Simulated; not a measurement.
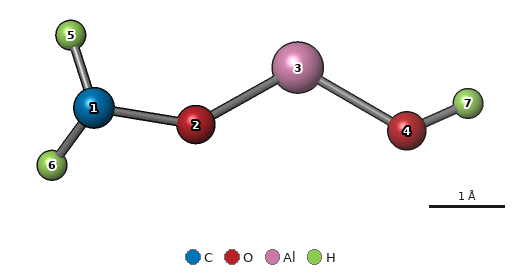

Figure 1. The input geometry (ball-and-stick view, seen on its broad side; atoms are numbered from 1 in the order of the input). Sticks mark near contacts.

# CH₃AlO₂: geometry relaxation

- system: CH₃AlO₂
- method: r2SCAN/def2-SVP, RKS

Figures and captions count atoms from 1; the log counts them from 0 in places.

## Input
```yaml
crystal:
  periodic: [false, false, false]
  atoms:
    - {symbol: C, position_ang: [0.292700, 1.365900, -0.669900]}
    - {symbol: O, position_ang: [-0.035800, 0.282500, 0.144300]}
    - {symbol: Al, position_ang: [-0.062600, -1.399600, 0.093000]}
    - {symbol: O, position_ang: [-0.601900, -2.191900, 1.497900]}
    - {symbol: H, position_ang: [0.661200, 1.058300, -1.655900]}
    - {symbol: H, position_ang: [-0.585400, 2.002400, -0.820800]}
    - {symbol: H, position_ang: [-0.646300, -3.146000, 1.548200]}
basis:
  gaussian:
    orbitals: def2-SVP
total_charge: 0
hamiltonian:
  xc: {name: r2SCAN}
relax: {}
```

Hardware: 1 thread of Arm Neoverse V1, 24 GiB of memory available, shared host.

Launched with:
```bash
dft run in.yaml --threads 1 --pin off --max-ram 3480MiB --events-out events.jsonl --progress --plain --runs-dir runs
```

## The program's output
```
The last accepted step is kept in runs//last_step.txt (removed where the run ends without a failure and the disk answers)
Functional definition: r2SCAN
  name "r2SCAN"
  parameter k0 = 0.174
  parameter k1 = 0.065
  parameter a1 = 4.9479
  exchange = r2scan_x(k0 = k0, k1 = k1, a1 = a1)
  correlation = r2scan_c
811 factors; their error is unknown
mean field evaluation 1: about -11745.6772 eV, gradient 8.4e1 eV
mean field evaluation 2: about -11604.0341 eV, gradient 2.3e2 eV
mean field evaluation 4: about -11758.6343 eV, gradient 4.5e1 eV
mean field evaluation 8: about -11765.4361 eV, gradient 1.0e1 eV
mean field evaluation 16: about -11765.9385 eV, gradient 4.1e-4 eV
mean field -11765.93848911 eV, -432.3902642353 hartree, gradient 1.9e-5 eV, S^2 0.000000; 1 other end points of the search recorded, 0 dependent functions left out
the calculation of the forces begins
reference -11765.93850064 eV, -432.3902646591 hartree; 19, 19 occupied and 56, 56 virtual orbitals, 811 factors
relax step   1: F+E_penalty+E_count = -11765.93848911 eV  Δ(F+E_penalty+E_count) = +0.000e0 eV  max|allowed force component| = 3.928e0 eV/Å  Δτ_max = 0.0000 Å  (86 SCF iters, accepted)
these checks for a lower state are left out or cut short: starts, cluster_reference, orbital_swaps, neighbouring_geometries, increment
811 factors; their error is unknown
mean field evaluation 32: about -11766.5161 eV, gradient 1.6e-5 eV
mean field -11766.51607932 eV, -432.4114902838 hartree, gradient 1.6e-5 eV, S^2 0.000000; 1 other end points of the search recorded, 0 dependent functions left out
[... from here on the field's lines of each further geometry are left out, up to the last ...]
relax step   2: F+E_penalty+E_count = -11766.51607932 eV  Δ(F+E_penalty+E_count) = -5.776e-1 eV  max|allowed force component| = 3.717e0 eV/Å  Δτ_max = 0.1981 Å  (75 SCF iters, accepted)
relax step   3: F+E_penalty+E_count = -11766.69898855 eV  Δ(F+E_penalty+E_count) = -1.829e-1 eV  max|allowed force component| = 5.508e0 eV/Å  Δτ_max = 0.1949 Å  (54 SCF iters, accepted)
relax step   4: F+E_penalty+E_count = -11767.14920485 eV  Δ(F+E_penalty+E_count) = -4.502e-1 eV  max|allowed force component| = 1.069e0 eV/Å  Δτ_max = 0.1946 Å  (37 SCF iters, accepted)
relax step   5: F+E_penalty+E_count = -11767.25190892 eV  Δ(F+E_penalty+E_count) = -1.027e-1 eV  max|allowed force component| = 4.199e-1 eV/Å  Δτ_max = 0.1990 Å  (37 SCF iters, accepted)
relax step   6: F+E_penalty+E_count = -11767.27839710 eV  Δ(F+E_penalty+E_count) = -2.649e-2 eV  max|allowed force component| = 3.963e-1 eV/Å  Δτ_max = 0.1101 Å  (32 SCF iters, accepted)
relax step   7: F+E_penalty+E_count = -11767.26260942 eV  Δ(F+E_penalty+E_count) = +1.579e-2 eV  max|allowed force component| = 5.624e-1 eV/Å  Δτ_max = 0.1815 Å  (35 SCF iters, rejected (line search))
relax step   8: F+E_penalty+E_count = -11767.28821661 eV  Δ(F+E_penalty+E_count) = -9.820e-3 eV  max|allowed force component| = 3.911e-1 eV/Å  Δτ_max = 0.0884 Å  (31 SCF iters, accepted)
relax step   9: F+E_penalty+E_count = -11767.29134650 eV  Δ(F+E_penalty+E_count) = -3.130e-3 eV  max|allowed force component| = 3.796e-1 eV/Å  Δτ_max = 0.0997 Å  (31 SCF iters, accepted)
relax step  10: F+E_penalty+E_count = -11767.29569874 eV  Δ(F+E_penalty+E_count) = -4.352e-3 eV  max|allowed force component| = 1.171e-1 eV/Å  Δτ_max = 0.1383 Å  (37 SCF iters, accepted)
relax step  11: F+E_penalty+E_count = -11767.30200235 eV  Δ(F+E_penalty+E_count) = -6.304e-3 eV  max|allowed force component| = 2.707e-2 eV/Å  Δτ_max = 0.0712 Å  (32 SCF iters, accepted)
relax step  12: F+E_penalty+E_count = -11767.30278477 eV  Δ(F+E_penalty+E_count) = -7.824e-4 eV  max|allowed force component| = 1.612e-2 eV/Å  Δτ_max = 0.0454 Å  (30 SCF iters, accepted)
relax step  13: F+E_penalty+E_count = -11767.30294684 eV  Δ(F+E_penalty+E_count) = -1.621e-4 eV  max|allowed force component| = 4.471e-2 eV/Å  Δτ_max = 0.0378 Å  (30 SCF iters, accepted)
relax step  14: F+E_penalty+E_count = -11767.27069873 eV  Δ(F+E_penalty+E_count) = +3.225e-2 eV  max|allowed force component| = 1.766e0 eV/Å  Δτ_max = 0.0275 Å  (31 SCF iters, rejected (line search))
the calculation of the forces begins
reference -11767.30304572 eV, -432.4404107658 hartree; 19, 19 occupied and 56, 56 virtual orbitals, 811 factors
relax step  15: F+E_penalty+E_count = -11767.30303455 eV  Δ(F+E_penalty+E_count) = -8.771e-5 eV  max|allowed force component| = 8.451e-3 eV/Å  Δτ_max = 0.0035 Å  (33 SCF iters, accepted)
811 factors; their error is unknown
mean field evaluation 160: about -11767.3030 eV, gradient 4.4e-5 eV
```

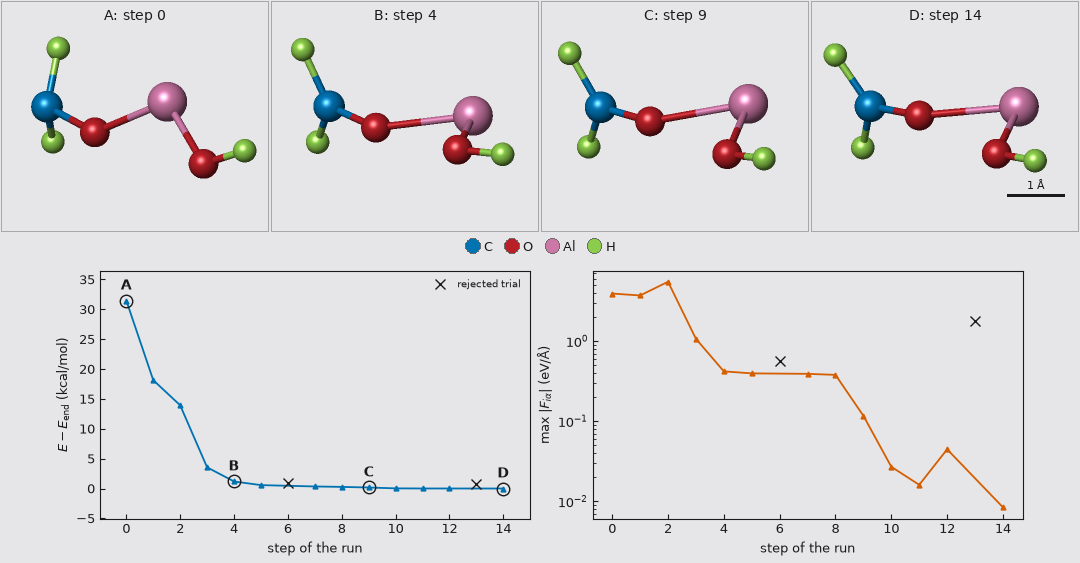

Figure 2. Frames of the relaxation (ball-and-stick view, seen at a tilt) above the curves, on which the letters mark them (the first geometry is step 0 here and step 1 in the log).

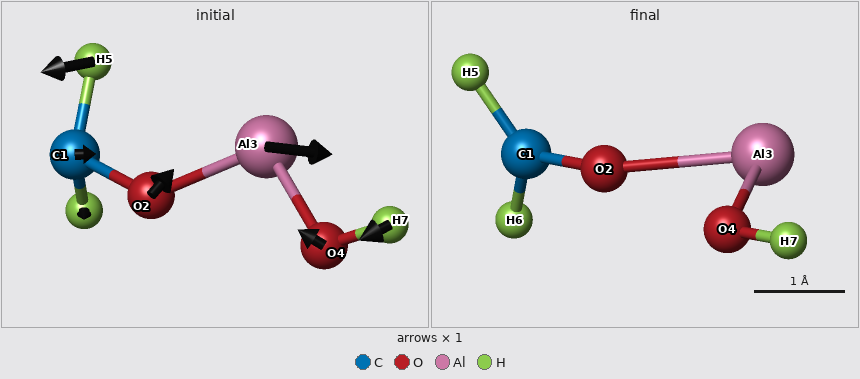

Figure 3. Before (left) and after (right) the relaxation, at one scale (ball-and-stick view, seen at a tilt). The black arrows give the displacements, at true length. After 14 geometry steps the energy has fallen by 31.5 kcal/mol. Largest force component: 3.9 eV/Å at the start, 0.0085 eV/Å at the end. The line search rejected the trial steps at points 6, 13 (counted from 0) and went back. Al3 moves most after the best rigid fit: 0.82 Å. Largest moves by element: Al 0.82 Å, H 0.66 Å, O 0.42 Å, C 0.24 Å. Distances before and after: O2–Al3 1.683 → 1.931 Å, C1–O2 1.394 → 1.240 Å, Al3–O4 1.701 → 1.736 Å, C1–H6 1.095 → 1.106 Å. Among the angles that change: O2–Al3–O4 116.5° → 94.5°, C1–O2–Al3 139.7° → 154.9°, O2–C1–H6 110.1° → 120.7°. (Atoms are counted from 1 in the order of the input.)

```
mean field -11767.30303455 eV, -432.4404103552 hartree, gradient 1.9e-5 eV, S^2 0.000000; 2 other end points of the search recorded, 0 dependent functions left out
the calculation of the forces begins
reference -11767.30304572 eV, -432.4404107658 hartree; 19, 19 occupied and 56, 56 virtual orbitals, 811 factors
Total energy: -11767.30304572 eV, -432.4404107658 hartree
Atom 0 at     0.157974     1.184455    -0.730181 Å, force     0.002170     0.008451    -0.002390 eV/Å
Atom 1 at    -0.086757     0.080607    -0.221245 Å, force    -0.001302    -0.003867     0.000462 eV/Å
Atom 2 at    -0.813331    -1.708174    -0.188809 Å, force     0.000516     0.002564    -0.001138 eV/Å
Atom 3 at    -0.278636    -2.043328     1.428008 Å, force     0.001886     0.007075    -0.002533 eV/Å
Atom 4 at     1.077283     1.341149    -1.325227 Å, force     0.002114    -0.004625    -0.000158 eV/Å
Atom 5 at    -0.562118     2.019603    -0.642017 Å, force    -0.003823    -0.002295     0.002284 eV/Å
Atom 6 at    -0.472515    -2.902713     1.816270 Å, force    -0.001560    -0.007302     0.003473 eV/Å
Dipole moment:     0.147574     0.492875    -0.135322 e Å
```

## Trajectory as extended XYZ (Å, eV, eV/Å), 15 frames, from step=1 to step=15
```
7
Properties=species:S:1:pos:R:3:forces:R:3 step=1 energy=-11765.93849
C     0.2927    1.3659   -0.6699   -1.9884  -2.7026   0.8721
O    -0.0358    0.2825    0.1443    1.2198   3.9277  -1.5072
Al   -0.0626   -1.3996    0.0930   -0.3943  -2.0220  -0.4077
O    -0.6019   -2.1919    1.4979    0.1762   0.2195   0.4537
H     0.6612    1.0583   -1.6559    1.0276   0.2646   0.1826
H    -0.5854    2.0024   -0.8208    0.0126   0.6512   0.3429
H    -0.6463   -3.1460    1.5482   -0.0535  -0.3384   0.0636
7
Properties=species:S:1:pos:R:3:forces:R:3 step=2 energy=-11766.51608
C     0.2168    1.3281   -0.6956   -0.7845  -2.3606   0.3201
O    -0.0568    0.2595    0.0891    1.0287   3.7172  -1.7319
Al   -0.2382   -1.4503    0.0167   -0.6486  -2.1633   0.2339
O    -0.4767   -2.2039    1.5652    0.1987   0.0287  -0.1808
H     0.8338    1.1359   -1.6267   -0.1268   0.4062   1.1666
H    -0.6046    2.0599   -0.8097    0.2571   0.0209   0.2130
H    -0.6524   -3.1575    1.5979    0.0753   0.3509  -0.0210
7
Properties=species:S:1:pos:R:3:forces:R:3 step=3 energy=-11766.69899
C     0.1300    1.2202   -0.7155    1.8550   5.5085  -4.9829
O    -0.0425    0.2836   -0.0316   -0.8010  -4.3837   4.0979
Al   -0.4116   -1.4998   -0.0573   -0.6094  -2.2320   0.4960
O    -0.3685   -2.1706    1.5831   -0.0074   0.1387  -0.5935
H     0.9648    1.1933   -1.5220   -0.8960   0.4019   1.0335
H    -0.6115    2.0534   -0.7561    0.2563  -0.0572  -0.0042
H    -0.6388   -3.1085    1.6363    0.2024   0.6238  -0.0469
7
Properties=species:S:1:pos:R:3:forces:R:3 step=4 energy=-11767.14920
C     0.1108    1.2269   -0.7791    0.9990  -0.2350   0.3540
O    -0.1034    0.2001   -0.0639    0.1576   1.0689  -0.9671
Al   -0.5526   -1.6279   -0.0967   -0.2052  -0.5271   0.2566
O    -0.2826   -2.1614    1.5481   -0.2050  -0.2048  -0.2514
H     1.0444    1.2923   -1.4421   -1.0595  -0.1506   0.6894
H    -0.5762    2.1031   -0.7476    0.0581  -0.4330  -0.0561
H    -0.6185   -3.0615    1.7181    0.2549   0.4816  -0.0254
7
Properties=species:S:1:pos:R:3:forces:R:3 step=5 energy=-11767.25191
C     0.1393    1.2246   -0.7417    0.1119  -0.3979   0.2368
O    -0.2049    0.2118   -0.0812    0.2810   0.4199  -0.4178
Al   -0.7507   -1.6085   -0.0985   -0.0261  -0.3098   0.2218
O    -0.2115   -2.1384    1.4788   -0.1758   0.0984  -0.2605
H     1.1053    1.2407   -1.3016   -0.3504   0.0064   0.2030
H    -0.5598    2.0724   -0.8379    0.0560   0.0665  -0.0059
H    -0.4958   -3.0311    1.7190    0.1034   0.1166   0.0224
7
Properties=species:S:1:pos:R:3:forces:R:3 step=6 energy=-11767.27840
C     0.1308    1.1862   -0.7514    0.0396   0.2869   0.3838
O    -0.2425    0.1681   -0.1452    0.0530  -0.0821  -0.1773
Al   -0.8220   -1.6620   -0.1511    0.0789  -0.2004   0.3241
O    -0.2417   -2.0574    1.4568   -0.1989  -0.2752  -0.2499
H     1.1238    1.2293   -1.2410   -0.1237  -0.0498  -0.0833
H    -0.5227    2.0813   -0.7698    0.0752  -0.0756  -0.1288
H    -0.4038   -2.9738    1.7385    0.0760   0.3963  -0.0686
7
Properties=species:S:1:pos:R:3:forces:R:3 step=7 energy=-11767.26261 accepted=F
C     0.1359    1.1959   -0.7264    0.0822   0.0592  -0.1965
O    -0.1871    0.1027   -0.2388    0.0175  -0.0481   0.4120
Al   -0.6765   -1.7400   -0.2252   -0.3017  -0.0943  -0.5624
O    -0.3339   -2.0506    1.4235    0.2014   0.0911   0.4543
H     1.0371    1.2689   -1.3590    0.0965   0.1166  -0.0049
H    -0.4938    2.0954   -0.5911   -0.0762  -0.0965  -0.0359
H    -0.4598   -2.9006    1.8538   -0.0196  -0.0280  -0.0666
7
Properties=species:S:1:pos:R:3:forces:R:3 step=8 energy=-11767.28822
C     0.1489    1.1928   -0.6962   -0.0280  -0.3016  -0.3911
O    -0.2175    0.1206   -0.1825    0.1384   0.3015  -0.0180
Al   -0.7963   -1.7214   -0.2113    0.0440   0.0235   0.1601
O    -0.2721   -2.0280    1.4229   -0.0973  -0.3537   0.0095
H     1.0918    1.2426   -1.2914   -0.1887   0.0455   0.2743
H    -0.5196    2.0779   -0.7002    0.0839  -0.0660   0.1173
H    -0.4133   -2.9130    1.7956    0.0476   0.3508  -0.1521
7
Properties=species:S:1:pos:R:3:forces:R:3 step=9 energy=-11767.29135
C     0.1430    1.1858   -0.7293    0.0055   0.0618   0.0400
O    -0.2074    0.1323   -0.1812   -0.0020  -0.1223   0.0295
Al   -0.8660   -1.6974   -0.1441   -0.0738   0.1669  -0.3796
O    -0.2245   -2.0475    1.4171    0.0639  -0.0372   0.2501
H     1.1264    1.2675   -1.2304   -0.0233  -0.0246  -0.0457
H    -0.5365    2.0582   -0.7541    0.0004   0.0189  -0.0023
H    -0.4131   -2.9272    1.7588    0.0293  -0.0634   0.1080
7
Properties=species:S:1:pos:R:3:forces:R:3 step=10 energy=-11767.29570
C     0.1435    1.1870   -0.7169    0.0197  -0.0244   0.0031
O    -0.1686    0.1234   -0.1629   -0.0282   0.0145  -0.1171
Al   -0.7573   -1.7297   -0.2232   -0.0184   0.0407   0.0596
O    -0.3032   -2.0309    1.4233    0.0364  -0.0018  -0.0030
H     1.0661    1.2568   -1.3253    0.0027   0.0467   0.0358
H    -0.5232    2.0690   -0.6625    0.0064  -0.0236  -0.0022
H    -0.4354   -2.9039    1.8043   -0.0187  -0.0520   0.0238
7
Properties=species:S:1:pos:R:3:forces:R:3 step=11 energy=-11767.30200
C     0.1474    1.1852   -0.7275    0.0045   0.0143   0.0225
O    -0.1624    0.1055   -0.2014    0.0271   0.0213  -0.0078
Al   -0.8166   -1.7089   -0.1897   -0.0068  -0.0081  -0.0067
O    -0.2667   -2.0428    1.4227   -0.0044  -0.0013   0.0026
H     1.0952    1.2914   -1.2890   -0.0182  -0.0111  -0.0026
H    -0.5386    2.0522   -0.6814   -0.0019  -0.0218  -0.0052
H    -0.4365   -2.9110    1.8031   -0.0003   0.0067  -0.0029
7
Properties=species:S:1:pos:R:3:forces:R:3 step=12 energy=-11767.30278
C     0.1534    1.1851   -0.7275    0.0086   0.0146   0.0005
O    -0.1186    0.0940   -0.2056   -0.0070  -0.0161  -0.0096
Al   -0.8131   -1.7071   -0.1907    0.0015  -0.0035   0.0117
O    -0.2745   -2.0423    1.4250   -0.0026  -0.0031  -0.0021
H     1.0843    1.3150   -1.3109    0.0005   0.0102  -0.0037
H    -0.5534    2.0334   -0.6618    0.0008   0.0025  -0.0009
H    -0.4561   -2.9066    1.8084   -0.0018  -0.0047   0.0041
7
Properties=species:S:1:pos:R:3:forces:R:3 step=13 energy=-11767.30295
C     0.1575    1.1847   -0.7303    0.0193  -0.0316   0.0181
O    -0.0854    0.0811   -0.2180   -0.0054   0.0447  -0.0370
Al   -0.8129   -1.7075   -0.1901    0.0060   0.0021   0.0135
O    -0.2789   -2.0429    1.4271   -0.0057  -0.0182   0.0044
H     1.0778    1.3392   -1.3259   -0.0288   0.0047   0.0125
H    -0.5637    2.0196   -0.6422    0.0121  -0.0145  -0.0047
H    -0.4724   -2.9024    1.8163    0.0026   0.0128  -0.0068
7
Properties=species:S:1:pos:R:3:forces:R:3 step=14 energy=-11767.27070 accepted=F
C     0.1661    1.1768   -0.7174    0.1059   1.5456  -0.8294
O    -0.0956    0.0918   -0.2412   -0.2185  -1.7657   0.9126
Al   -0.8146   -1.7046   -0.1893   -0.1545  -0.0522  -0.3254
O    -0.2831   -2.0393    1.4154    0.1285   0.0768   0.2304
H     1.0788    1.3364   -1.3207    0.0995   0.0519   0.0077
H    -0.5651    2.0013   -0.6323    0.0590   0.2082  -0.0150
H    -0.4646   -2.8907    1.8223   -0.0200  -0.0646   0.0191
7
Properties=species:S:1:pos:R:3:forces:R:3 step=15 energy=-11767.30304
C     0.1580    1.1845   -0.7302    0.0022   0.0085  -0.0024
O    -0.0868    0.0806   -0.2212   -0.0013  -0.0039   0.0005
Al   -0.8133   -1.7082   -0.1888    0.0005   0.0026  -0.0011
O    -0.2786   -2.0433    1.4280    0.0019   0.0071  -0.0025
H     1.0773    1.3411   -1.3252    0.0021  -0.0046  -0.0002
H    -0.5621    2.0196   -0.6420   -0.0038  -0.0023   0.0023
H    -0.4725   -2.9027    1.8163   -0.0016  -0.0073   0.0035
```

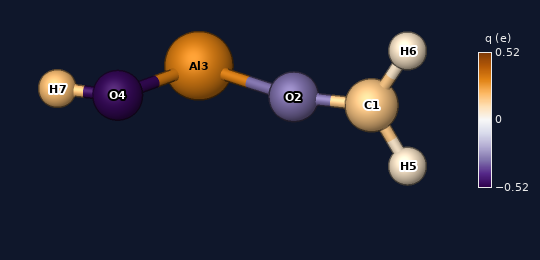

Figure 4. Mulliken charges, as the colour of each atom (ball-and-stick view, seen at a tilt; atoms are numbered from 1 in the order of the input). By element: C +0.16, O −0.49 to −0.31, Al +0.32 and H +0.07 to +0.19 e.

## Key numbers

- outcome: converged
- total energy: −432.440411 hartree
- basis functions: 75
- largest force: 0.009 eV/Å
- SCF solution under orbital rotations: stable
- dipole moment: 2.56 D
- wall time: 67 s
- peak memory: 0.16 GiB
